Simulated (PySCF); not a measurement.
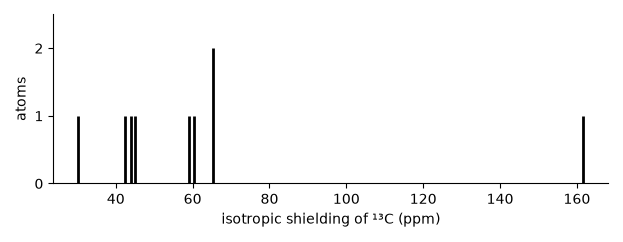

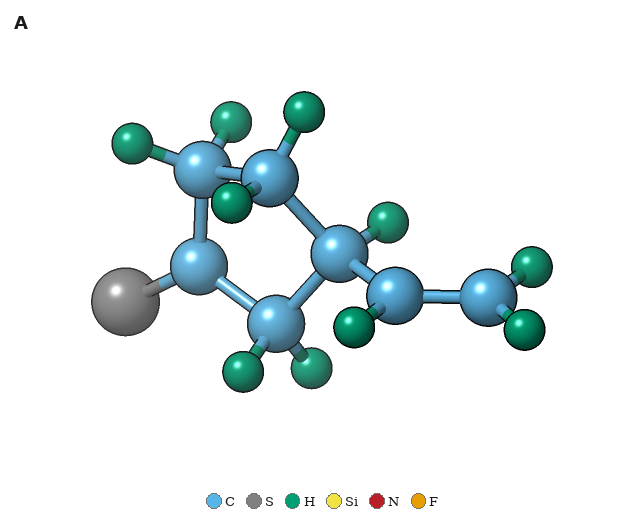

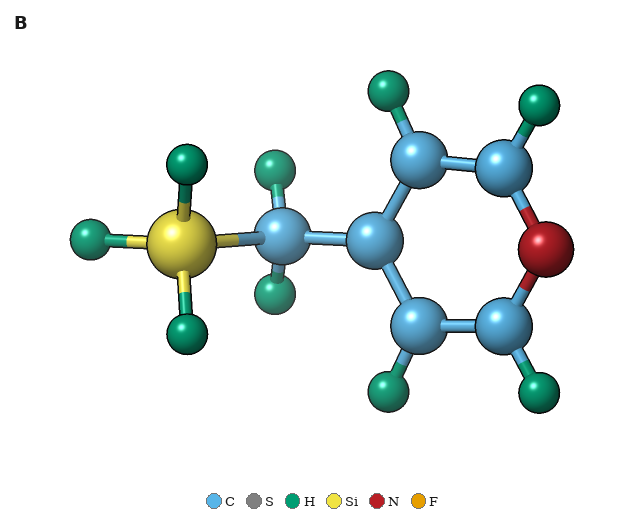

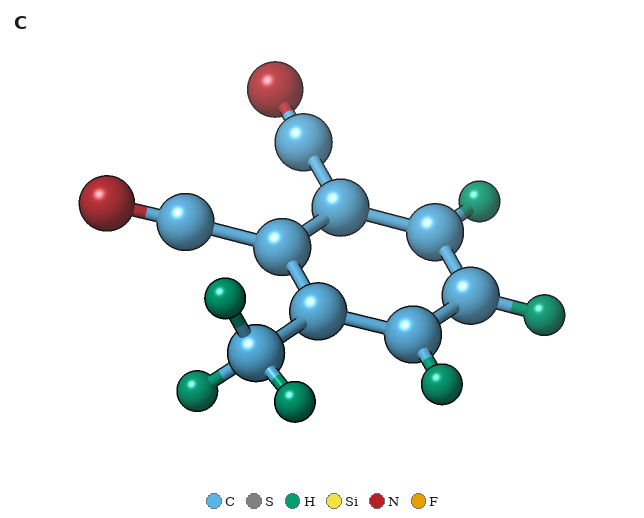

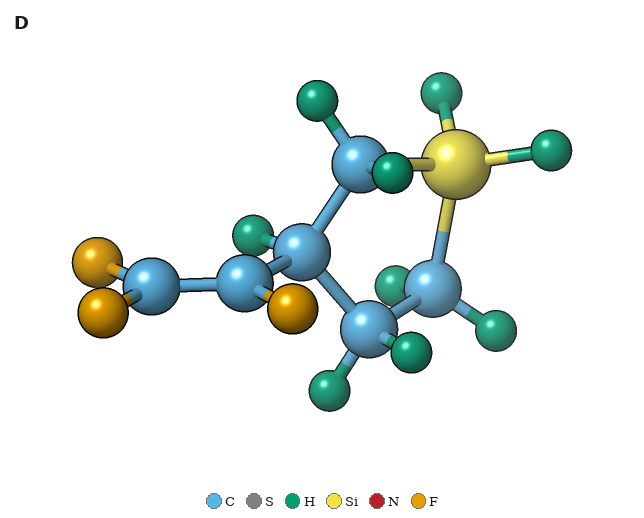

The sticks are computed shieldings of one of the molecules, for one fixed geometry (PBE0-D3(BJ)/def2-SVP) with near-equal lines merged to their mean. Low shielding means a high chemical shift. Method: GIAO PBE0/pcSseg-1 NMR shielding, non-relativistic, IEF-PCM acetone (PySCF 2.14.0).

Match the spectrum to a structure.

Answer. C, `Cc1cccc(C#N)c1C#N`. Its 9 C atoms give lines at 30.3, 42.4, 43.9, 45.1, 59.1, 60.4, 65.4 (2 atoms), 161.6 ppm.

Time and hardware: 4 timed runs behind this (PBE0/pcSseg-1 NMR shielding; inputs of 17 to 19 atoms) needed 28 to 51 s of wall time each, on one thread (processor not recorded).
